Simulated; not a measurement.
# Relaxation around Li on the B site in BN

Li on the B site in BN, a crystal with space group F4̄3m: charge state +1, in a supercell of 128 atoms whose total spin moment was set to 1 μB. The atoms were relaxed with r²SCAN.

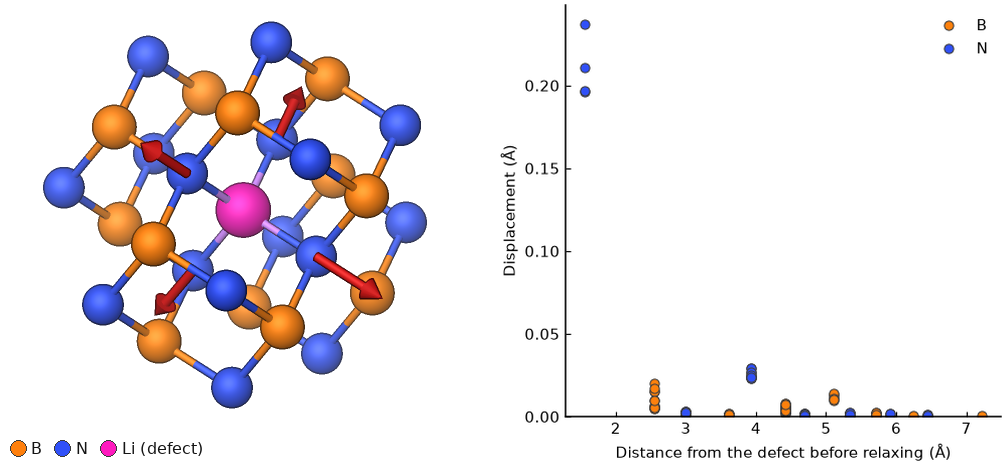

Left: the surroundings of the defect before relaxing, with arrows 6 times as long as the displacements. Right: how far each other atom moves.

The nearest neighbours of the Li atom are four N. Their distance from it grows from 1.56 to 1.77 Å on average. The largest displacement of another atom is 0.24 Å; beyond 5.1 Å, half the shortest distance between a defect and its periodic image, no atom moves by more than 0.01 Å.

Run time: 13 min on 4 threads of Arm Neoverse V1, shared host (relaxation of atoms, r2SCAN, spin-polarised, LiB63N64, 128 atoms, charge +1, k-mesh 1×1×1, cutoff 500 eV).
